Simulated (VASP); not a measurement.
# The band structure of I-terminated Si(111)

I-terminated Si(111) as a slab 17 Å thick, a = 3.867 Å in the plane. The plot shows bands taken from a PBE calculation by VASP (a plane-wave cutoff of 320 eV and 9 × 9 × 1 k-points). Zero is the top of the valence band.

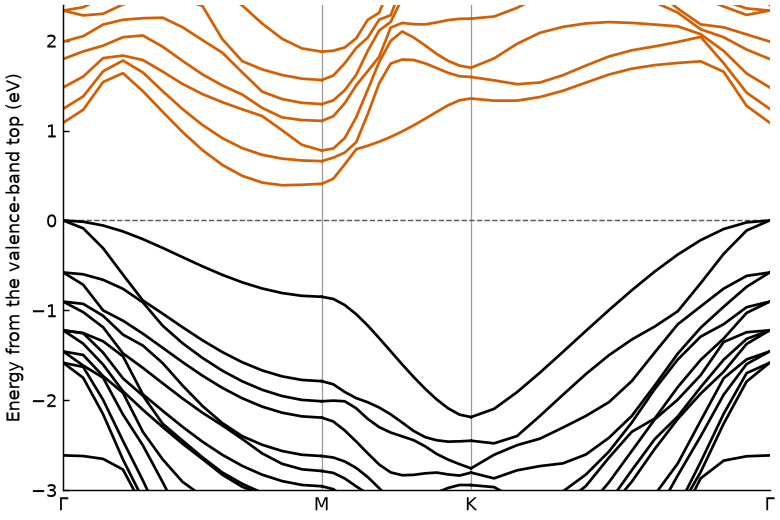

**Where on the path does the valence band peak?** At Γ.

**Where does the lowest empty state lie?** Between M and Γ (about 15 % of the way from M).

**Is the gap on this path direct, and how large is it?** Indirect, 0.39 eV; the smallest vertical gap is 1.09 eV.

A slab this thin needn't have the gap of the bulk. Spin–orbit coupling is left out.

Measured cost: 34 s on 4 MPI ranks of Intel Xeon 6975P-C (Granite Rapids), shared host (VASP, SCF and bands, PBE, Si10HI, 12 atoms, k-mesh 9×9×1, cutoff 320 eV).
